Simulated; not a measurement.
**S on Ru(0001): change of the work function**

How does S on the fcc site change the work function of Ru(0001) as the layer fills?

Main program and level: unnamed code; plane-wave DFT, PBE, built-in PAW.

## (1) Set-up

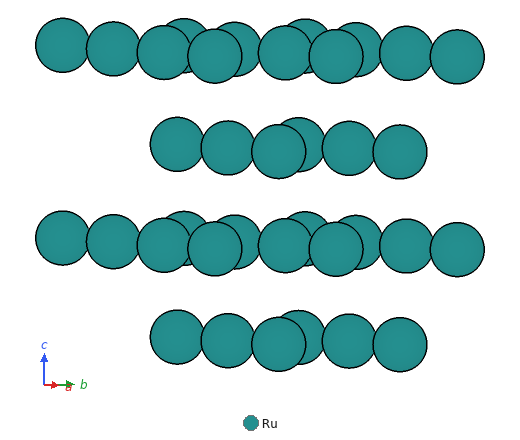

The starting structure, seen from the side, with the c axis up (ruthenium teal). 3×2×1 cells are drawn. Some periodic images of atoms are drawn too.

The cell holds 4 atoms: 4 Ru. Its edges and angles: a = 2.700 Å, b = 2.700 Å, c = 24.415 Å, α = 90.0°, β = 90.0°, γ = 60.0°. Vacuum lies along c.

## (2) The clean slab

The bare slab comes first, as the zero from which every change is counted. The two lowest layers are held at bulk places and the upper ones relax. The dipole correction removes the false field that a one-sided slab makes across the periodic vacuum, so each face gets a flat vacuum level of its own.

File input.yaml:

```yaml
crystal:
  lattice:
    - [2.7, 0.0, 0.0]
    - [1.35, 2.3382685902, 0.0]
    - [0.0, 0.0, 24.4152]
  atoms:
    - { symbol: Ru, position: [0.6666666667, 0.6666666667, 0.3686228251] }
    - { symbol: Ru, position: [0.0, 0.0, 0.4562076084] }
    - { symbol: Ru, position: [0.6666666667, 0.6666666667, 0.5437923916] }
    - { symbol: Ru, position: [0.0, 0.0, 0.6313771749] }
kpoints:
  mp_grid: { grid: [12, 12, 1] }
hamiltonian:
  xc: pbe
scf:
  occupations: { method: fermi_dirac, width: 0.1 }
  convergence: { dr2_threshold: 1.0e-08 }
efield:
  axis: 3
  dipole_correction: true
  ramp_position: 0.97
  ramp_width: 0.06
relax:
  f_tol: 0.02
  max_steps: 60
  constraints: [{ sites: [0, 1] }]
output:
  write_potential: true
  write_density: true
  volumetric_format: npy
```

Command:

```
$ dft run input.yaml --threads 4 --pin off --max-ram 6144MiB --backend cpu --events-out ev --progress --plain --runs-dir out
```

Numbers of over 12 decimals in the logs are rounded to 6 here.

The log of the run:

```text
Engine: dft, aarch64-unknown-linux-gnu
Pseudopotentials: kind: paw
Pseudopotential: Ru, paw, valence charge 16, recommended cutoff 420 eV (normal), Ru.paw
Functional definition: PBE
  parameter kappa = 0.804
  parameter beta = 0.066725
  exchange = pbe_x(kappa = kappa, mu = beta*pi^2/3)
  correlation = pbe_c(beta = beta)
Crystal: 4 atoms, lattice volume = 154.141 Å³
Basis set: ecut = 420 eV, 3063 PW (Γ), exchange–correlation on 40×40×360 points (8 copies of the dense FFT grid, shifted against one another)
Bands: 39, of which v1, the nominal top of the filled ones, is band 32 counted from 1 (31 counted from 0)
Symmetry: 6 space group operations
k-points: 19 of 144 (time reversal used)
Non-local potential: Ru, projectors of the file, l = 0: 3, l = 1: 2, l = 2: 2, l = 3: 1
PAW form: soft (Blöchl's): semilocal exchange-correlation on the pseudo side does not see the compensation charge
PAW one-centre angular grid: Ru, 590 points (default); XC on 64 Gauss nodes
Initial density: superposition of atomic densities (neutral atoms: chi_scale 0, normalization atom), corrected by the library's trained network
Initial wavefunctions: pseudopotential atomic-orbital guess
Functional: x = pbe(κ = 0.804, μ = 0.219515), c = pbe(β = 0.066725)
SCF iter   1: F=—  HF=-23512.726011 eV  |F-HF|=—  |Δ(HF+E_count)|=         —  Δρ=8.02e-3  dr2=4.20e-1  ethr=1.77e-3  p=0.000 e·Å  D=2.55e-14 V/Å  ΔV_dip=-0.00 eV  dr2_dipole=4.18e-8  V_vac-E_F(+/−)=4.75/4.75 eV  ⟨swp⟩=7.4  Hψ=3258  notcnv=0
efield: sawtooth ramp at fractional position 0.9700 (set: `efield.ramp_position`, or a place that a band, a saddle search or an elastic batch's reference lends), width 0.0600; the density the first Hamiltonian is built on has a dipole p = 0.000 e·Å; the dipole correction subtracts the counter field D = 2.55e-14 V/Å, which shifts the + side's vacuum level by -0.00 eV against the − side's; the planar-averaged density in the ramp window peaks in size at 5.1e-6 e/Å³
preconditioner: auto → LDOS  [metal: Δε(μ)=0.040 eV  Ē_g=4.722 eV  σ=0.100 eV  W_gap=0.10  n_scr=18 (ndim 8)  ℏωp=16.9 eV  f_vac=0.584  D(μ)=4.50/eV (n_scr^D=16)  β→1.0]
SCF iter   2: F=—  HF=-23512.720745 eV  |F-HF|=—  |Δ(HF+E_count)|=   5.27e-3  Δρ=3.31e-3  dr2=3.80e-2  ethr=6.57e-4  p=-0.000 e·Å  D=-1.91e-5 V/Å  ΔV_dip=0.00 eV  dr2_dipole=4.73e-7  V_vac-E_F(+/−)=5.00/5.00 eV  ⟨swp⟩=1.5  Hψ=919  notcnv=0
SCF iter   3: F=—  HF=-23512.717886 eV  |F-HF|=—  |Δ(HF+E_count)|=   2.86e-3  Δρ=6.79e-4  dr2=8.55e-4  ethr=5.94e-5  p=-0.000 e·Å  D=-7.45e-6 V/Å  ΔV_dip=0.00 eV  dr2_dipole=3.12e-7  V_vac-E_F(+/−)=5.05/5.05 eV  ⟨swp⟩=2.0  Hψ=932  notcnv=0
SCF iter   4: F=—  HF=-23512.717814 eV  |F-HF|=—  |Δ(HF+E_count)|=   7.16e-5  Δρ=1.58e-4  dr2=1.09e-4  ethr=1.34e-6  p=-0.000 e·Å  D=-6.72e-6 V/Å  ΔV_dip=0.00 eV  dr2_dipole=3.71e-8  V_vac-E_F(+/−)=5.07/5.07 eV  ⟨swp⟩=2.1  Hψ=1171  notcnv=0
SCF iter   5: F=—  HF=-23512.717807 eV  |F-HF|=—  |Δ(HF+E_count)|=   7.22e-6  Δρ=5.25e-5  dr2=8.28e-6  ethr=1.71e-7  p=0.000 e·Å  D=1.09e-6 V/Å  ΔV_dip=-0.00 eV  dr2_dipole=6.52e-10  V_vac-E_F(+/−)=5.08/5.08 eV  ⟨swp⟩=2.2  Hψ=1114  notcnv=0
SCF iter   6: F=—  HF=-23512.717808 eV  |F-HF|=—  |Δ(HF+E_count)|=   7.84e-7  Δρ=2.85e-5  dr2=1.76e-6  ethr=1.29e-8  p=-0.000 e·Å  D=-2.98e-6 V/Å  ΔV_dip=0.00 eV  dr2_dipole=1.16e-11  V_vac-E_F(+/−)=5.09/5.09 eV  ⟨swp⟩=3.0  Hψ=1433  notcnv=0
SCF iter   7: F=—  HF=-23512.717807 eV  |F-HF|=—  |Δ(HF+E_count)|=   1.27e-7  Δρ=8.99e-6  dr2=2.28e-7  ethr=2.75e-9  p=0.000 e·Å  D=5.84e-8 V/Å  ΔV_dip=-0.00 eV  dr2_dipole=4.45e-11  V_vac-E_F(+/−)=5.09/5.09 eV  ⟨swp⟩=2.5  Hψ=1217  notcnv=0
SCF iter   8: F=—  HF=-23512.717808 eV  |F-HF|=—  |Δ(HF+E_count)|=   1.93e-7  Δρ=3.54e-6  dr2=2.81e-8  ethr=3.56e-10  p=-0.000 e·Å  D=-1.02e-7 V/Å  ΔV_dip=0.00 eV  dr2_dipole=1.70e-14  V_vac-E_F(+/−)=5.09/5.09 eV  ⟨swp⟩=2.8  Hψ=1346  notcnv=0
SCF iter   9: F=-23512.717808 eV  HF=-23512.717808 eV  |F-HF|=1.65e-9  |Δ(HF+E_count)|=   2.22e-8  Δρ=1.12e-6  dr2=1.93e-9  ethr=1.56e-11  p=-0.000 e·Å  D=-1.49e-7 V/Å  ΔV_dip=0.00 eV  dr2_dipole=2.06e-13  V_vac-E_F(+/−)=5.09/5.09 eV  ⟨swp⟩=10.6  Hψ=5507  notcnv=0
SCF 1 converged in 9 iterations: F = -23512.717808 eV  dr2 = 1.93e-9
  greatest PAW one-centre occupation: 0.998 electrons in one spin orbital (limit 2), on the Ru atom at site 3 (counted from 0), in its partial waves of l = 0
relax step   1: F+E_penalty+E_count = -23512.71780769 eV  Δ(F+E_penalty+E_count) = +0.000e0 eV  max|allowed force component| = 5.365e-1 eV/Å  Δτ_max = 0.0000 Å  (9 SCF iters, accepted)
Initial density: handed on by an earlier stage of this run
Initial wavefunctions: those handed on with the density
iter 1 solved again at ethr=2.79e-4 eV; its pass at ethr=3.10e-3 eV (dr2=1.79e-1 eV) is discarded
SCF iter   1: F=—  HF=-23512.732681 eV  |F-HF|=—  |Δ(HF+E_count)|=         —  Δρ=4.18e-3  dr2=1.61e-1  ethr=2.79e-4  p=-0.000 e·Å  D=-3.92e-8 V/Å  ΔV_dip=0.00 eV  dr2_dipole=5.05e-2  V_vac-E_F(+/−)=5.08/5.08 eV  ⟨swp⟩=1.4  Hψ=2246  notcnv=0
efield: sawtooth ramp at fractional position 0.9700 (set: `efield.ramp_position`, or a place that a band, a saddle search or an elastic batch's reference lends), width 0.0600; the density the first Hamiltonian is built on has a dipole p = -0.000 e·Å; the dipole correction subtracts the counter field D = -3.92e-8 V/Å, which shifts the + side's vacuum level by +0.00 eV against the − side's; the planar-averaged density in the ramp window peaks in size at 1.2e-6 e/Å³
preconditioner: auto → LDOS  [metal: Δε(μ)=0.011 eV  Ē_g=4.777 eV  σ=0.100 eV  W_gap=0.03  n_scr=18 (ndim 8)  ℏωp=16.9 eV  f_vac=0.589  D(μ)=4.80/eV (n_scr^D=18)  β→1.0]
SCF iter   2: F=—  HF=-23512.729634 eV  |F-HF|=—  |Δ(HF+E_count)|=   3.05e-3  Δρ=1.47e-3  dr2=8.73e-3  ethr=2.51e-4  p=0.001 e·Å  D=1.54e-3 V/Å  ΔV_dip=-0.04 eV  dr2_dipole=1.08e-3  V_vac-E_F(+/−)=5.04/5.07 eV  ⟨swp⟩=1.8  Hψ=865  notcnv=0
SCF iter   3: F=—  HF=-23512.729688 eV  |F-HF|=—  |Δ(HF+E_count)|=   5.40e-5  Δρ=1.46e-3  dr2=8.06e-3  ethr=1.36e-5  p=0.002 e·Å  D=1.78e-3 V/Å  ΔV_dip=-0.04 eV  dr2_dipole=1.74e-4  V_vac-E_F(+/−)=5.04/5.08 eV  ⟨swp⟩=2.9  Hψ=1565  notcnv=0
SCF iter   4: F=—  HF=-23512.727755 eV  |F-HF|=—  |Δ(HF+E_count)|=   1.93e-3  Δρ=1.69e-4  dr2=7.46e-5  ethr=1.26e-5  p=0.001 e·Å  D=1.75e-3 V/Å  ΔV_dip=-0.04 eV  dr2_dipole=2.30e-6  V_vac-E_F(+/−)=5.03/5.07 eV  ⟨swp⟩=2.4  Hψ=1137  notcnv=0
SCF iter   5: F=—  HF=-23512.727757 eV  |F-HF|=—  |Δ(HF+E_count)|=   2.03e-6  Δρ=6.38e-5  dr2=1.06e-5  ethr=1.17e-7  p=0.001 e·Å  D=1.73e-3 V/Å  ΔV_dip=-0.04 eV  dr2_dipole=2.00e-7  V_vac-E_F(+/−)=5.03/5.07 eV  ⟨swp⟩=3.2  Hψ=1576  notcnv=0
SCF iter   6: F=—  HF=-23512.727763 eV  |F-HF|=—  |Δ(HF+E_count)|=   5.90e-6  Δρ=2.64e-5  dr2=1.28e-6  ethr=1.66e-8  p=0.001 e·Å  D=1.75e-3 V/Å  ΔV_dip=-0.04 eV  dr2_dipole=6.23e-9  V_vac-E_F(+/−)=5.03/5.07 eV  ⟨swp⟩=2.3  Hψ=1096  notcnv=0
SCF iter   7: F=—  HF=-23512.727764 eV  |F-HF|=—  |Δ(HF+E_count)|=   6.93e-7  Δρ=6.73e-6  dr2=1.28e-7  ethr=2.01e-9  p=0.002 e·Å  D=1.77e-3 V/Å  ΔV_dip=-0.04 eV  dr2_dipole=1.80e-8  V_vac-E_F(+/−)=5.03/5.07 eV  ⟨swp⟩=3.2  Hψ=1481  notcnv=0
SCF iter   8: F=—  HF=-23512.727764 eV  |F-HF|=—  |Δ(HF+E_count)|=   1.54e-7  Δρ=2.57e-6  dr2=1.73e-8  ethr=2.01e-10  p=0.002 e·Å  D=1.76e-3 V/Å  ΔV_dip=-0.04 eV  dr2_dipole=5.74e-11  V_vac-E_F(+/−)=5.03/5.07 eV  ⟨swp⟩=2.6  Hψ=1265  notcnv=0
SCF iter   9: F=-23512.727764 eV  HF=-23512.727764 eV  |F-HF|=1.10e-8  |Δ(HF+E_count)|=   8.54e-8  Δρ=8.42e-7  dr2=1.45e-9  ethr=1.56e-11  p=0.002 e·Å  D=1.77e-3 V/Å  ΔV_dip=-0.04 eV  dr2_dipole=8.76e-11  V_vac-E_F(+/−)=5.03/5.07 eV  ⟨swp⟩=10.9  Hψ=5451  notcnv=0
SCF 2 converged in 9 iterations: F = -23512.727764 eV  dr2 = 1.45e-9
relax step   2: F+E_penalty+E_count = -23512.72776402 eV  Δ(F+E_penalty+E_count) = -9.956e-3 eV  max|allowed force component| = 2.640e-1 eV/Å  Δτ_max = 0.0631 Å  (9 SCF iters, accepted)
SCF iter   1: F=—  HF=-23512.732127 eV  |F-HF|=—  |Δ(HF+E_count)|=         —  Δρ=2.15e-3  dr2=4.13e-2  ethr=5.39e-4  p=0.002 e·Å  D=1.77e-3 V/Å  ΔV_dip=-0.04 eV  dr2_dipole=1.13e-2  V_vac-E_F(+/−)=5.03/5.08 eV  ⟨swp⟩=2.5  Hψ=1222  notcnv=0
efield: sawtooth ramp at fractional position 0.9700 (set: `efield.ramp_position`, or a place that a band, a saddle search or an elastic batch's reference lends), width 0.0600; the density the first Hamiltonian is built on has a dipole p = 0.002 e·Å; the dipole correction subtracts the counter field D = 1.77e-3 V/Å, which shifts the + side's vacuum level by -0.04 eV against the − side's; the planar-averaged density in the ramp window peaks in size at 1.5e-6 e/Å³
preconditioner: auto → LDOS  [metal: Δε(μ)=0.014 eV  Ē_g=4.748 eV  σ=0.100 eV  W_gap=0.03  n_scr=18 (ndim 8)  ℏωp=16.9 eV  f_vac=0.586  D(μ)=4.73/eV (n_scr^D=18)  β→1.0]
SCF iter   2: F=—  HF=-23512.731430 eV  |F-HF|=—  |Δ(HF+E_count)|=   6.97e-4  Δρ=7.28e-4  dr2=2.45e-3  ethr=6.45e-5  p=0.001 e·Å  D=1.56e-3 V/Å  ΔV_dip=-0.04 eV  dr2_dipole=5.81e-4  V_vac-E_F(+/−)=5.04/5.08 eV  ⟨swp⟩=1.3  Hψ=911  notcnv=0
SCF iter   3: F=—  HF=-23512.731343 eV  |F-HF|=—  |Δ(HF+E_count)|=   8.72e-5  Δρ=6.75e-4  dr2=1.60e-3  ethr=3.83e-6  p=0.001 e·Å  D=1.09e-3 V/Å  ΔV_dip=-0.03 eV  dr2_dipole=1.21e-4  V_vac-E_F(+/−)=5.05/5.07 eV  ⟨swp⟩=3.1  Hψ=1548  notcnv=0
SCF iter   4: F=—  HF=-23512.731020 eV  |F-HF|=—  |Δ(HF+E_count)|=   3.23e-4  Δρ=9.48e-5  dr2=2.67e-5  ethr=2.50e-6  p=0.001 e·Å  D=1.20e-3 V/Å  ΔV_dip=-0.03 eV  dr2_dipole=7.96e-8  V_vac-E_F(+/−)=5.05/5.07 eV  ⟨swp⟩=2.0  Hψ=1076  notcnv=0
SCF iter   5: F=—  HF=-23512.731020 eV  |F-HF|=—  |Δ(HF+E_count)|=   6.03e-7  Δρ=2.91e-5  dr2=1.95e-6  ethr=4.17e-8  p=0.001 e·Å  D=1.21e-3 V/Å  ΔV_dip=-0.03 eV  dr2_dipole=2.55e-7  V_vac-E_F(+/−)=5.04/5.07 eV  ⟨swp⟩=3.1  Hψ=1467  notcnv=0
SCF iter   6: F=—  HF=-23512.731025 eV  |F-HF|=—  |Δ(HF+E_count)|=   4.88e-6  Δρ=1.06e-5  dr2=2.20e-7  ethr=3.05e-9  p=0.001 e·Å  D=1.21e-3 V/Å  ΔV_dip=-0.03 eV  dr2_dipole=2.08e-9  V_vac-E_F(+/−)=5.05/5.07 eV  ⟨swp⟩=2.2  Hψ=1072  notcnv=0
SCF iter   7: F=—  HF=-23512.731026 eV  |F-HF|=—  |Δ(HF+E_count)|=   3.04e-7  Δρ=3.59e-6  dr2=4.54e-8  ethr=3.44e-10  p=0.001 e·Å  D=1.20e-3 V/Å  ΔV_dip=-0.03 eV  dr2_dipole=5.43e-9  V_vac-E_F(+/−)=5.05/5.07 eV  ⟨swp⟩=2.9  Hψ=1360  notcnv=0
SCF iter   8: F=-23512.731026 eV  HF=-23512.731026 eV  |F-HF|=2.10e-8  |Δ(HF+E_count)|=   4.07e-8  Δρ=1.12e-6  dr2=4.97e-9  ethr=1.56e-11  p=0.001 e·Å  D=1.20e-3 V/Å  ΔV_dip=-0.03 eV  dr2_dipole=1.47e-10  V_vac-E_F(+/−)=5.05/5.08 eV  ⟨swp⟩=10.9  Hψ=5658  notcnv=0
SCF 3 converged in 8 iterations: F = -23512.731026 eV  dr2 = 4.97e-9
relax step   3: F+E_penalty+E_count = -23512.73102571 eV  Δ(F+E_penalty+E_count) = -3.262e-3 eV  max|allowed force component| = 1.726e-2 eV/Å  Δτ_max = 0.0292 Å  (8 SCF iters, accepted)
NSCF: frozen V_eff on 19 k-points
the band table was solved once a step of the walk had ended and its energy, with any forces and stress, was formed, with the checks that follow a solve (3207 applications of the Hamiltonian). They found nothing against the state; the energy, forces and stress were not computed again (output.eigenvalues in the input reference)
WARN: The input density's exchange-correlation potential varies sharply where the density is thin. Do not read a vacuum level from v_tot or v_xc, or from such a field of the output density. On a cell that repeats whose density bears no net charge and no dipole along the vacuum's axis use v_es (v_loc + v_h of the components); under efield.dipole_correction with no amplitude use v_es + v_field, which holds any external [...]
SCF converged after 8 iterations
Free energy (F): -23512.731026 eV
Harris-Foulkes:  -23512.731026 eV  (|F-HF|=2.10e-8)
Internal energy: -23512.573717 eV  (E = F + TS)
E sigma→0 (E₀):  -23512.652371 eV
Entropy (-TS):   -0.157309 eV (-39.327 meV/atom)
Fermi energy:    5.070094 eV
Dipole field:    D = 0.001218 V/Å  (p = 0.001038 e·Å, saw-weighted, corrected)
Work function:   Φ+ = 5.0457 eV   Φ− = 5.0754 eV
Levels:          The Fermi level and band energies are counted from a zero that moves with the ramp; work functions are not
--- Per-component energies (eV) ---
  E_band       = -1382.396250
  E_kinetic    = 2053.424202
  E_local      = -108450.119539  (includes V_loc(G=0)·N_el)
  E_nonlocal   = 1374.134429
  E_hartree    = 52740.331170
  E_xc         = -759.224491
  E_vxc        = -952.769082  (∫ρ·V_xc dr)
  E_paw        = -13843.557206  (= ΣΔE_a)
  E_vpaw       = -887.740778  (= ΣTr[D̂ρ^β])
  E_aug_tail   = -0.000773  (compensation charges beyond the density's cutoff)
  E_efield     = 0.000001  (sawtooth field / dipole correction)
  E_vefield    = 0.000284  (∫n·V_field dr)
  E_ewald      = 43372.438490
  E_smearing   = -0.157309  (= −TS)
  E_closure    = -0.000000  (closes the sum)
  Σ components = -23512.731026   (vs F -23512.731026, Δ=0.00e0)
--- Forces (eV/Å), atoms counted from 1 ---
  atom   1  Ru     0.00000000    -0.00000000     0.47191100
  atom   2  Ru    -0.00000000     0.00000000    -0.45864794
  atom   3  Ru    -0.00000000    -0.00000000    -0.01725956
  atom   4  Ru    -0.00000000    -0.00000000     0.00398370
  max |Σ_I F_I| component: 1.28e-5 eV/Å
--- Band table (eV; the first three rows and the last of 19) ---
  k-point 0: bands = [... 28 lower, 3.1032, 3.1032, 3.3035, 4.2564, 4.2564, 5.1708, 5.2356, 5.2356, ... 3 higher]
  k-point 1: bands = [... 28 lower, 3.1352, 3.2707, 3.3655, 4.0857, 4.2001, 4.6895, 4.9614, 5.1771, ... 3 higher]
  k-point 2: bands = [... 28 lower, 3.2004, 3.4733, 3.6256, 3.7607, 4.0789, 4.3168, 4.8058, 5.0858, ... 3 higher]
  k-point 18: bands = [... 28 lower, 3.0217, 3.8651, 4.4540, 5.7029, 5.7380, 5.7613, 6.1990, 6.2368, ... 3 higher]
--- Relaxed structure (3 steps of the walk, 3 accepted, 0 SCFs on fresh bases) ---
  F+E_penalty+E_count = -23512.73102571 eV   max|allowed force component| = 1.726e-2 eV/Å
  atoms:
    - { symbol: Ru, position: [0.666667, 0.666667, 0.3686228251] }
    - { symbol: Ru, position: [0.0, 0.0, 0.456208] }
    - { symbol: Ru, position: [0.666667, 0.666667, 0.544587] }
    - { symbol: Ru, position: [-1.39364845673726e-18, 0, 0.629989] }
```

Wall time 11 s (4 threads of Arm Neoverse V1, shared host); peak memory 0.53 GiB.

The steps of the relaxation:

```tsv
step	energy less that of the first step (eV)	largest force component (eV/Å)
1	0.0000	0.5365
2	-0.0100	0.2640
3	-0.0132	0.0173
```

The run keeps the 6 symmetry operations that it works with, so distortions that break them were not tested.

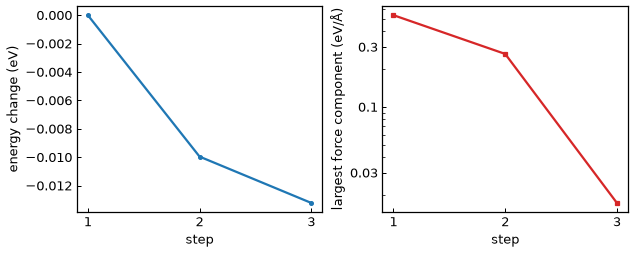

Energy and largest force along the relaxation.

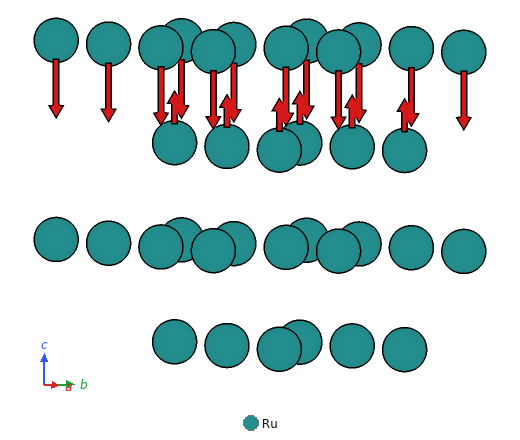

Displacements in the relaxation, exaggerated; the longest in the cell stands for 0.03 Å. 3×2×1 cells are drawn. Some periodic images of atoms are drawn too.

The atoms that moved most (Å):

```tsv
atom	dx	dy	dz	length
Ru4	0.000	0.000	-0.034	0.034
Ru3	0.000	0.000	0.019	0.019
```

Final coordinates:

```xyz
4
Lattice="2.7000 0.0000 0.0000 1.3500 2.3383 0.0000 0.0000 0.0000 24.4152" Properties=species:S:1:pos:R:3
Ru    2.7000    1.5588    9.0000
Ru    0.0000    0.0000   11.1384
Ru    2.7000    1.5588   13.2962
Ru    0.0000    0.0000   15.3813
```

This step gave:

| Item | Value |
| --- | --- |
| energy at zero smearing | -23512.6524 eV |
| work function, upper face | 5.046 eV |
| work function, lower face | 5.075 eV |
| dipole along the normal | 0.001038 e·Å |
| step between the vacuum levels | -0.02975 eV |

Running mean over 2.138 Å of the planar mean; the ramp of the sawtooth is left out. The electron's electrostatic potential energy less the Fermi level by z:

```tsv
z (Å)	electron's electrostatic potential energy less the Fermi level (eV)
3	5.08
4	5.07
5	5.07
6	4.98
7	3.94
8	-6.27
9	-14.2
10	-14.6
11	-14.8
12	-14.6
13	-14.9
14	-15.4
15	-14.8
16	-11.4
17	1.85
18	4.81
19	5.03
20	5.04
21	5.05
```

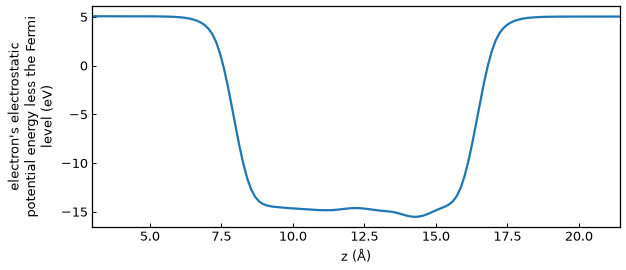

Electron's electrostatic potential energy less the Fermi level, plotted against z.

The relaxation took 3 steps and lowered the energy by 0.013 eV; the largest force on the free atoms ends at 0.017 eV/Å.

The work function of the upper face is 5.05 eV.

[end of part 1 of 3]

[Logs are printed without paths, hosts, clocks, repeated set-up lines and the standing remarks that a program may print on its own settings, such as how far it seeks lower states.]

[Hosts, paths, dates, database ids (printed as entryN), source tags and the programs' standing remarks are cut or masked in the printed files.]

[Maps of the electrostatic potential energy from the program leave out the sawtooth potential of an applied field or a dipole correction, so their vacuum need not be flat; planar profiles and work functions include it.]
